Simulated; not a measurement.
# C3H10Sn: molecular dynamics, part 2 of 3

Aim: follow the molecule's vibrations and see whether its bonds hold. The start is relaxed first. Runs: 100 steps of 0.5 fs at constant energy, with velocities drawn for 1500 K; 100 steps of 0.5 fs under a Nosé-Hoover thermostat at 1500 K; 100 steps of 0.25 fs under a Langevin thermostat at 100 K. SMILES of the start: [CH3][SnH]([CH3])[CH3].

RKS PBE-D4/def2-SVP. The steps go on from the part before.

## (7) Positions and forces

Positions (Å) and forces (eV/Å):

```xyz
14
time_fs=7.0 T=873 dE=0.9818
Sn    0.018   -0.040   -0.022   -1.141    0.164    0.956
H    -0.410    0.019    1.639    0.564   -0.273    0.560
C     2.008   -0.042   -0.690    2.436    1.486    2.156
H     2.709   -0.741   -0.148   -0.715   -0.126   -0.418
H     2.213   -0.084   -1.744   -0.145   -0.247   -1.148
H     2.497    0.955   -0.336   -0.823   -0.913   -0.561
C    -1.099    1.716   -0.468    1.965    2.711    1.964
H    -2.152    1.588   -0.242   -0.678   -0.103    0.089
H    -0.652    2.664    0.261   -1.200   -2.415   -1.990
H    -0.914    1.956   -1.504   -0.182    0.615   -0.891
C    -0.998   -1.720   -0.770   -0.449   -2.327    0.002
H    -1.996   -2.110   -0.398    0.648    0.788    0.234
H    -1.153   -1.618   -1.841    0.033    0.134   -0.841
H    -0.312   -2.615   -0.656   -0.313    0.506   -0.112
14
time_fs=14.5 T=716 dE=1.2244
Sn    0.023   -0.030   -0.050   -1.898    0.049    2.707
H    -0.575    0.097    1.808    1.087   -0.401   -1.134
C     2.036   -0.098   -0.615    0.869   -1.411   -1.748
H     2.614   -0.736    0.086    0.051    0.203   -0.114
H     2.267   -0.433   -1.724   -0.621    0.526    1.835
H     2.269    0.941   -0.503    0.999    1.147    0.057
C    -1.125    1.708   -0.373   -1.470   -1.522   -4.883
H    -2.220    1.417   -0.325    0.829    0.198   -0.080
H    -0.917    2.374    0.351    0.850    2.902    3.231
H    -0.905    2.213   -1.383   -0.450   -0.474    0.943
C    -1.004   -1.728   -0.717   -0.038   -0.236   -1.938
H    -1.886   -2.094   -0.180   -0.217    0.100    0.160
H    -1.220   -1.543   -1.823   -0.162   -0.280    0.900
H    -0.210   -2.476   -0.724    0.170   -0.799    0.064
14
time_fs=21.5 T=1044 dE=0.7129
Sn    0.022   -0.021   -0.065   -0.047    0.026   -0.247
H    -0.252   -0.016    1.557    0.134   -0.221    1.652
C     2.097   -0.143   -0.558   -0.755    0.912   -0.340
H     2.556   -0.685    0.266    0.607    0.032    0.352
H     2.155   -0.707   -1.493    0.312   -0.062   -0.376
H     2.345    0.939   -0.681    0.658   -0.590    0.080
C    -1.162    1.721   -0.345   -0.647    1.831    1.519
H    -2.194    1.290   -0.409    0.188    0.353    0.058
H    -1.099    2.360    0.676   -0.148   -1.280   -2.011
H    -1.029    2.438   -1.179    0.119   -0.181   -0.085
C    -1.003   -1.768   -0.711    0.476    0.059   -0.547
H    -1.776   -1.987    0.036   -0.233   -0.296   -0.035
H    -1.402   -1.553   -1.719   -0.232   -0.351   -0.003
H    -0.200   -2.532   -0.763   -0.430   -0.231   -0.016
14
time_fs=28.5 T=992 dE=0.7954
Sn    0.019   -0.011   -0.079    0.841    0.201    1.374
H     0.193   -0.236    1.748   -0.406    0.152   -0.872
C     2.140   -0.177   -0.508    1.226    1.715    0.308
H     2.651   -0.538    0.438   -0.456    0.104   -0.761
H     2.175   -0.918   -1.296    0.418   -0.659   -0.540
H     2.728    0.767   -0.863   -1.023   -1.218    0.449
C    -1.216    1.772   -0.317   -0.220   -0.356    3.643
H    -2.163    1.284   -0.491   -1.065   -0.226   -0.414
H    -1.347    2.160    0.826    0.487   -0.452   -2.453
H    -1.093    2.578   -1.013    0.538    0.788   -0.740
C    -0.999   -1.808   -0.722   -0.363   -0.651    1.259
H    -1.681   -1.967    0.176    0.429   -0.145   -0.735
H    -1.651   -1.705   -1.592   -0.117    0.081   -0.511
H    -0.339   -2.719   -0.811   -0.289    0.667   -0.005
14
time_fs=35.5 T=601 dE=1.4063
Sn    0.020   -0.002   -0.089    1.155   -0.424    1.150
H     0.449   -0.396    1.751   -0.860    0.410   -1.183
C     2.202   -0.191   -0.475   -0.552   -3.073   -0.769
H     2.663   -0.399    0.501   -0.151    0.005    0.399
H     2.342   -1.202   -1.081   -0.459    1.441    0.976
H     2.879    0.446   -0.978    0.665    1.719   -1.009
C    -1.294    1.801   -0.253    0.151   -1.555   -6.045
H    -2.266    1.349   -0.683    1.054    0.689    0.455
H    -1.447    2.071    0.688   -0.862    1.557    5.000
H    -0.988    2.714   -0.893   -0.109   -1.340    0.703
C    -1.014   -1.855   -0.719   -1.473    0.608   -0.485
H    -1.566   -2.047    0.204   -0.408   -0.158    0.638
H    -1.839   -1.844   -1.504    0.846    0.474    0.383
H    -0.470   -2.778   -0.882    1.002   -0.352   -0.213
14
time_fs=43.0 T=705 dE=1.2418
Sn    0.025    0.008   -0.096   -0.467   -0.262   -2.547
H     0.353   -0.416    1.396    0.068   -0.422    2.810
C     2.282   -0.248   -0.466   -0.575    1.038   -0.302
H     2.587   -0.199    0.592    0.336    0.484    0.010
H     2.387   -1.300   -0.713   -0.051   -0.746   -0.554
H     2.887    0.396   -1.169   -0.481   -0.362    0.577
C    -1.375    1.798   -0.226    0.549    0.680    2.365
H    -2.279    1.574   -0.841    0.248    0.012    0.310
H    -1.651    2.144    0.942    0.526   -0.969   -2.920
H    -0.774    2.631   -0.679   -0.437   -0.256    0.137
C    -1.064   -1.905   -0.700    0.623    0.405    0.212
H    -1.500   -2.179    0.280   -0.159   -0.115   -0.077
H    -1.867   -1.783   -1.450    0.069    0.031   -0.046
H    -0.352   -2.721   -0.998   -0.249    0.482    0.026
14
time_fs=50.0 T=675 dE=1.2857
Sn    0.029    0.014   -0.108   -0.679   -1.685    1.766
H     0.177   -0.470    1.770   -0.113    0.620   -1.267
C     2.331   -0.300   -0.450   -0.966    2.856    0.126
H     2.606    0.156    0.555    0.159   -0.770   -0.863
H     2.385   -1.386   -0.520    0.311   -0.387   -0.106
H     2.775    0.351   -1.290   -0.453   -1.155    0.818
C    -1.411    1.791   -0.184    0.742   -0.848    1.947
H    -2.214    1.744   -0.883   -0.922   -0.477   -1.116
H    -1.844    2.049    0.836    0.631   -0.441   -0.713
H    -0.713    2.533   -0.487    0.709    1.554   -0.375
C    -1.096   -1.930   -0.672    1.607    0.620    0.808
H    -1.490   -2.353    0.301    0.276    0.245   -0.851
H    -1.852   -1.701   -1.412   -0.668   -0.024   -0.453
H    -0.257   -2.524   -1.124   -0.634   -0.108    0.279
```

On run 1: The temperature starts at 1500 K and averages 805 K in the second half, where it ranges from 591 to 1216 K; a mean near half the start is what vibrations about a minimum give, since they share energy equally between motion and strain. The total energy strays from its start by at most 1.11 meV/atom, 1.1 % of the mean kinetic energy, so a step of 0.5 fs is short enough over this time. No bond forms or breaks.

## (8) Run 2

100 steps of 0.5 fs under a Nosé-Hoover thermostat at 1500 K, starting from the last frame of an earlier run, with new velocities.

File input.yaml:

```yaml
crystal:
  periodic: [false, false, false]
  atoms:
    - { symbol: Sn, position_ang: [0.028594, 0.013997, -0.108347] }
    - { symbol: H, position_ang: [0.176985, -0.470505, 1.769782] }
    - { symbol: C, position_ang: [2.330974, -0.300238, -0.450269] }
    - { symbol: H, position_ang: [2.6063, 0.155849, 0.555317] }
    - { symbol: H, position_ang: [2.384454, -1.385852, -0.51979] }
    - { symbol: H, position_ang: [2.774737, 0.350758, -1.289908] }
    - { symbol: C, position_ang: [-1.411064, 1.791276, -0.183884] }
    - { symbol: H, position_ang: [-2.214338, 1.743679, -0.883115] }
    - { symbol: H, position_ang: [-1.84437, 2.048644, 0.836404] }
    - { symbol: H, position_ang: [-0.712849, 2.53331, -0.487228] }
    - { symbol: C, position_ang: [-1.096261, -1.930013, -0.671981] }
    - { symbol: H, position_ang: [-1.489484, -2.35301, 0.300741] }
    - { symbol: H, position_ang: [-1.852265, -1.70119, -1.411619] }
    - { symbol: H, position_ang: [-0.257321, -2.524249, -1.123915] }
basis:
  gaussian: { orbitals: def2-SVP }
hamiltonian:
  xc: pbe
  dispersion: d4
md:
  timestep: 0.5
  n_steps: 100
  ensemble: nvt_nose_hoover
  temperature: 1500.0
  initial_velocities: maxwell_boltzmann
  seed: 529384
  nose_hoover: { tau: 20.0, chain_length: 1 }
```

On the command line:

```console
dft run input.yaml --threads 2 --pin off --max-ram 3072MiB --backend cpu --events-out ev --progress --plain --runs-dir out
```

The log of the run, shortened:

```text
Warning: RAYON_NUM_THREADS=2 ignored (pool sized by the plan → 2); use --threads N
[...]
Functional definition: PBE
[...]
1345 factors; their error is unknown
[...]
mean field -9096.50402680 eV, -334.2903571529 hartree, gradient 6.0e-5 eV, S^2 0.000000; 0 other end points of the search recorded, 0 dependent functions left out
[...]
reference -9096.50407092 eV, -334.2903587744 hartree; 25, 25 occupied and 93, 93 virtual orbitals, 1345 factors
[...]
md step    36: t =    18.00 fs  T =  1050.5 K  F+E_penalty+E_count = -9095.76750438 eV  E_kin = 1.629487 eV  conserved = -9094.41946173 eV  (29 SCF iters, 3 dispersion substeps)
[...]
md step    47: t =    23.50 fs  T =  1616.5 K  F+E_penalty+E_count = -9096.39281292 eV  E_kin = 2.507449 eV  conserved = -9094.41954060 eV  (28 SCF iters, 3 dispersion substeps)
md step    48: t =    24.00 fs  T =  1635.6 K  F+E_penalty+E_count = -9096.39200427 eV  E_kin = 2.536949 eV  conserved = -9094.41955348 eV  (29 SCF iters, 3 dispersion substeps)
```

## (9) The output, continued: dynamics from the last frame of an earlier run

Output, continued, shortened:

```text
md step    49: t =    24.50 fs  T =  1646.5 K  F+E_penalty+E_count = -9096.37849697 eV  E_kin = 2.553873 eV  conserved = -9094.41943821 eV  (29 SCF iters, 3 dispersion substeps)
[...]
md step    62: t =    31.00 fs  T =  1449.3 K  F+E_penalty+E_count = -9095.70831920 eV  E_kin = 2.247962 eV  conserved = -9094.41416577 eV  (29 SCF iters, 3 dispersion substeps)
[...]
Atom 10 at    -1.011806    -2.054089    -0.678898 Å, force    -3.038697    -2.740548     1.758934 eV/Å
Atom 11 at    -1.534980    -2.418363     0.386312 Å, force     1.058718     1.127903    -1.933965 eV/Å
Atom 12 at    -1.924290    -2.398542    -1.370479 Å, force     1.011576     2.162040     0.716381 eV/Å
Atom 13 at    -0.588206    -3.083744    -0.901691 Å, force     1.529797     1.067305     0.291255 eV/Å
Dipole moment:    -0.111038     0.162843     0.046748 e Å
```

Wall time 3.8 min (2 threads of Arm Neoverse V1, shared host); peak memory 0.15 GiB.

## (10) The trajectory

One step in 6; energies are changes from step 0:

| time (fs) | T (K) | potential energy change (meV/atom) | conserved energy change (meV/atom) |
| --- | --- | --- | --- |
| 0.0 | 1500 | 0.0 | 0.00 |
| 3.0 | 1164 | 37.9 | 0.51 |
| 6.0 | 1211 | 33.5 | 0.09 |
| 9.0 | 929 | 67.5 | 0.66 |
| 12.0 | 1283 | 32.2 | 0.15 |
| 15.0 | 1116 | 56.6 | 0.41 |
| 18.0 | 1051 | 70.3 | 0.36 |
| 21.0 | 1286 | 52.1 | 0.32 |
| 24.0 | 1636 | 25.7 | 0.36 |
| 27.0 | 1649 | 36.9 | 0.43 |
| 30.0 | 1493 | 66.0 | 0.55 |
| 33.0 | 1532 | 72.0 | 0.12 |
| 36.0 | 1436 | 93.2 | 0.66 |
| 39.0 | 1912 | 52.9 | 0.46 |
| 42.0 | 1973 | 58.1 | 0.91 |
| 45.0 | 2189 | 43.1 | 0.36 |
| 48.0 | 1716 | 100.2 | 0.73 |
| 50.0 | 1761 | 96.9 | 0.55 |

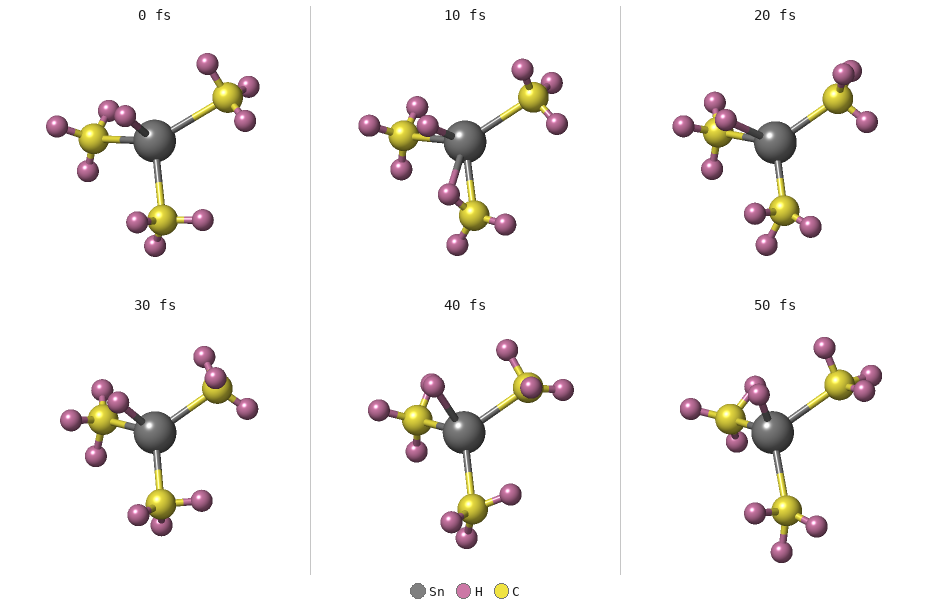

Six frames of the run, seen from a chosen angle. Sticks join atoms within a bonding distance in each frame.

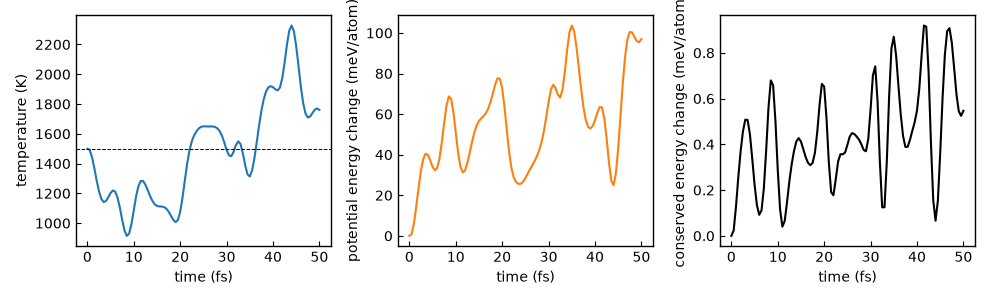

Time series of the run, each on its own scale. The dashed line is the set temperature.

## (11) Positions and forces

Extended XYZ, with forces in eV/Å:

```xyz
14
time_fs=7.0 T=1104 dE=0.6453
Sn    0.025   -0.006   -0.114    0.134    0.937   -1.871
H    -0.110   -0.335    1.487    0.137   -0.163    1.833
C     2.285   -0.245   -0.428   -1.228    2.295   -0.389
H     2.594   -0.146    0.627    0.527    0.356   -0.198
H     2.295   -1.278   -0.704    0.293   -1.171   -0.654
H     2.686    0.497   -1.217   -0.184   -1.091    1.233
C    -1.385    1.845   -0.156   -0.314   -1.057   -1.845
H    -2.213    1.794   -1.007    1.395   -0.133    1.651
H    -1.806    1.943    0.882    0.397    0.217   -0.683
H    -0.618    2.561   -0.512   -0.410    0.608    0.547
C    -1.025   -1.891   -0.673   -1.362    2.726    0.442
H    -1.061   -1.733    0.434   -1.457   -1.623   -0.253
H    -1.997   -1.665   -1.272    1.564   -0.815    0.957
H    -0.332   -2.674   -0.880    0.508   -1.085   -0.771
14
time_fs=14.5 T=1127 dE=0.7611
Sn    0.020   -0.024   -0.125    0.121    2.119    1.768
H    -0.339   -0.188    1.710    0.610    0.095   -0.870
C     2.174   -0.165   -0.388   -0.426   -4.135   -1.072
H     2.760   -0.346    0.524   -0.182    0.033    0.423
H     2.321   -1.189   -1.073   -0.452    2.106    1.653
H     2.685    0.529   -0.975    0.905    2.081   -1.268
C    -1.312    1.863   -0.168    2.920    1.077   -1.905
H    -2.087    1.738   -0.927   -0.384    0.150   -0.246
H    -1.665    1.917    0.824   -0.907   -0.225    1.740
H    -0.700    2.871   -0.311   -0.971   -1.829   -0.144
C    -0.930   -1.799   -0.649   -1.837   -2.724    2.454
H    -1.204   -1.752    0.528    0.181   -1.074   -1.995
H    -1.974   -1.864   -1.026    0.180    0.596   -0.562
H    -0.543   -2.886   -0.786    0.242    1.730    0.022
14
time_fs=21.5 T=1398 dE=0.5789
Sn    0.017   -0.033   -0.130   -0.474    2.516    3.256
H    -0.310   -0.042    1.727    0.505   -0.173   -0.995
C     2.084   -0.133   -0.383    2.961    2.134    0.268
H     2.786   -0.481    0.438   -1.089    0.114   -0.100
H     2.249   -0.818   -1.175    0.292   -1.291   -1.425
H     2.648    0.823   -0.754   -1.187   -1.026    0.492
C    -1.188    1.877   -0.199   -1.158   -2.176    1.851
H    -2.030    1.746   -0.866   -0.618   -0.058   -0.819
H    -1.663    1.789    0.852    0.601   -0.037   -1.165
H    -0.878    2.889   -0.233    1.278    1.432   -0.473
C    -0.915   -1.783   -0.566   -1.251   -3.037   -0.595
H    -1.397   -2.208    0.296   -0.058    0.314    2.149
H    -1.873   -1.802   -1.059   -0.699    0.659   -1.637
H    -0.481   -2.777   -0.821    0.896    0.630   -0.806
14
time_fs=28.5 T=1619 dE=0.6479
Sn    0.012   -0.032   -0.124   -0.718    0.662    0.199
H    -0.059    0.057    1.486    0.095   -0.068    2.380
C     2.073   -0.077   -0.415    0.600    1.100   -1.175
H     2.482   -0.632    0.448    0.253    0.132   -0.141
H     2.234   -0.597   -1.402    0.563    0.541    0.586
H     2.298    1.061   -0.409    0.366   -1.694   -0.151
C    -1.081    1.859   -0.217   -3.176   -0.493   -1.488
H    -2.018    1.789   -0.973    1.828    0.104    1.132
H    -1.586    1.615    0.762    0.297    0.957   -0.353
H    -0.727    2.917   -0.316    0.379   -0.649    0.286
C    -0.986   -1.878   -0.491   -0.773   -0.485   -2.978
H    -1.487   -2.520    0.371    0.748    1.396   -1.770
H    -1.640   -1.498   -1.469    0.589   -1.484    2.473
H    -0.141   -2.419   -1.067   -1.050   -0.019    1.000
14
time_fs=35.5 T=1353 dE=1.4118
Sn    0.003   -0.029   -0.113   -1.243   -0.161    3.018
H     0.268    0.101    1.833   -0.217   -0.215   -1.441
C     2.077   -0.006   -0.466    0.239   -2.607   -4.039
H     2.254   -0.721    0.336    1.183   -0.436    0.002
H     2.498   -0.191   -1.606   -0.804    0.214    2.942
H     2.176    0.972   -0.152    1.105    2.767    0.843
C    -1.037    1.823   -0.268    3.247    1.555    0.000
H    -1.731    1.846   -1.041   -1.837    0.239   -1.836
H    -1.462    1.778    0.696   -1.160    0.362    1.585
H    -0.315    2.744   -0.318   -1.031   -1.445    0.006
C    -1.058   -1.994   -0.518    4.143    2.457   -0.280
H    -1.496   -2.573    0.254   -0.354   -0.849    0.863
H    -1.494   -1.602   -1.361   -2.832    0.421   -2.342
H    -0.031   -2.056   -0.990   -0.438   -2.301    0.679
14
time_fs=43.0 T=2197 dE=0.5090
Sn   -0.012   -0.026   -0.088   -0.320   -2.269    1.443
H     0.528    0.042    1.674   -0.635   -0.217   -0.686
C     2.089    0.072   -0.566    0.004    0.498    4.882
H     2.467   -0.844    0.023   -0.280    0.882   -0.644
H     2.720    0.196   -1.368    1.254    0.240   -3.067
H     2.398    0.985    0.175   -0.638   -1.736   -1.384
C    -0.969    1.808   -0.330   -2.164    0.976    1.483
H    -1.590    1.979   -1.233    0.209    0.029    0.123
H    -1.532    2.184    0.644    0.863   -0.866   -1.730
H    -0.031    2.327   -0.354    0.783    1.420   -0.351
C    -1.054   -2.027   -0.600    0.356    0.337   -0.739
H    -1.495   -2.676    0.155   -0.550    0.410    1.314
H    -1.933   -1.934   -1.381    2.127   -0.247    0.604
H    -0.105   -2.658   -0.736   -1.009    0.542   -1.249
14
time_fs=50.0 T=1761 dE=1.3570
Sn   -0.029   -0.031   -0.059    0.096   -2.370   -2.561
H     0.584   -0.129    1.425    0.025   -0.368    2.253
C     2.136    0.159   -0.608    2.093    0.329   -0.832
H     2.670   -0.812   -0.480   -0.616   -0.416    0.143
H     2.796    0.539   -1.504   -1.750   -0.074    0.860
H     2.556    0.703    0.285   -0.405    0.119   -0.348
C    -0.918    1.834   -0.377   -0.550    2.246   -2.783
H    -1.376    2.139   -1.443    0.707   -1.164    1.835
H    -1.534    2.435    0.338    0.445   -0.609    0.201
H     0.123    2.254   -0.498   -0.606    0.690    0.399
C    -1.012   -2.054   -0.679   -3.039   -2.740    1.759
H    -1.535   -2.418    0.386    1.059    1.128   -1.934
H    -1.924   -2.398   -1.371    1.012    2.162    0.716
H    -0.588   -3.084   -0.902    1.530    1.067    0.291
```

Reading of run 2. Against a set 1500 K the second half averages 1735 K with a spread of 253 K. The conserved energy strays from its start by at most 0.92 meV/atom, 0.6 % of the mean kinetic energy, which is good for a step of 0.5 fs. The bonds all hold.

## (12) Run 3

100 steps of 0.25 fs under a Langevin thermostat at 100 K, from the relaxed start.

File input.yaml:

```yaml
crystal:
  periodic: [false, false, false]
  atoms:
    - { symbol: Sn, position_ang: [0.007419, -0.047784, 0.006327] }
    - { symbol: H, position_ang: [0.02851, -0.192612, 1.740949] }
    - { symbol: C, position_ang: [2.050792, 0.044039, -0.734415] }
    - { symbol: H, position_ang: [2.599835, -0.877661, -0.460408] }
    - { symbol: H, position_ang: [2.046593, 0.142655, -1.83754] }
    - { symbol: H, position_ang: [2.577906, 0.91551, -0.300005] }
    - { symbol: C, position_ang: [-1.052971, 1.766828, -0.555263] }
    - { symbol: H, position_ang: [-2.100082, 1.726531, -0.197522] }
    - { symbol: H, position_ang: [-0.558652, 2.653232, -0.112555] }
    - { symbol: H, position_ang: [-1.056081, 1.873122, -1.657743] }
    - { symbol: C, position_ang: [-1.001245, -1.774703, -0.849718] }
    - { symbol: H, position_ang: [-2.025352, -1.864317, -0.437931] }
    - { symbol: H, position_ang: [-1.06697, -1.663954, -1.949881] }
    - { symbol: H, position_ang: [-0.440702, -2.700886, -0.616695] }
basis:
  gaussian: { orbitals: def2-SVP }
hamiltonian:
  xc: pbe
  dispersion: d4
md:
  timestep: 0.25
  n_steps: 100
  ensemble: nvt_langevin
  temperature: 100.0
  initial_velocities: maxwell_boltzmann
  seed: 634966
  friction: 0.005
```

On the command line:

```console
dft run input.yaml --threads 2 --pin off --max-ram 3072MiB --backend cpu --events-out ev --progress --plain --runs-dir out
```

The log of the run, shortened:

```text
Warning: RAYON_NUM_THREADS=2 ignored (pool sized by the plan → 2); use --threads N
[...]
[... 1 set-up line as earlier in the session ...]
[...]
1345 factors; their error is unknown
[...]
mean field -9097.78154510 eV, -334.3373050846 hartree, gradient 2.2e-5 eV, S^2 0.000000; 0 other end points of the search recorded, 0 dependent functions left out
[...]
reference -9097.78158760 eV, -334.3373066463 hartree; 25, 25 occupied and 93, 93 virtual orbitals, 1345 factors
[...]
md step    24: t =     6.00 fs  T =    59.9 K  F+E_penalty+E_count = -9097.95785377 eV  E_kin = 0.108422 eV  (29 SCF iters)
[...]
md step    36: t =     9.00 fs  T =    57.1 K  F+E_penalty+E_count = -9097.94197037 eV  E_kin = 0.103383 eV  (22 SCF iters)
[...]
md step    47: t =    11.75 fs  T =    70.2 K  F+E_penalty+E_count = -9097.96680141 eV  E_kin = 0.126956 eV  (22 SCF iters)
md step    48: t =    12.00 fs  T =    69.4 K  F+E_penalty+E_count = -9097.96475049 eV  E_kin = 0.125667 eV  (22 SCF iters)
```

## (13) More of the same log: dynamics from the start

Output, continued, shortened:

```text
md step    49: t =    12.25 fs  T =    66.8 K  F+E_penalty+E_count = -9097.96187190 eV  E_kin = 0.120843 eV  (23 SCF iters)
[...]
md step    62: t =    15.50 fs  T =    56.3 K  F+E_penalty+E_count = -9097.92678891 eV  E_kin = 0.101889 eV  (22 SCF iters)
[...]
md step    75: t =    18.75 fs  T =    48.6 K  F+E_penalty+E_count = -9097.90065731 eV  E_kin = 0.087996 eV  (21 SCF iters)
[...]
Atom 10 at    -0.887131    -1.846785    -0.848161 Å, force    -0.153780     0.333988     0.447390 eV/Å
Atom 11 at    -1.920643    -1.989378    -0.456615 Å, force     0.231639    -0.074326    -0.164540 eV/Å
Atom 12 at    -0.906806    -1.695854    -1.939852 Å, force    -0.053241    -0.155735    -0.161934 eV/Å
Atom 13 at    -0.246691    -2.710035    -0.578101 Å, force    -0.101743     0.011115    -0.087712 eV/Å
Dipole moment:    -0.043405     0.032230    -0.132689 e Å
```

It took 3.5 min on 2 threads of Arm Neoverse V1, shared host; peak memory 0.15 GiB.

(Part 2 of 3 ends here.)
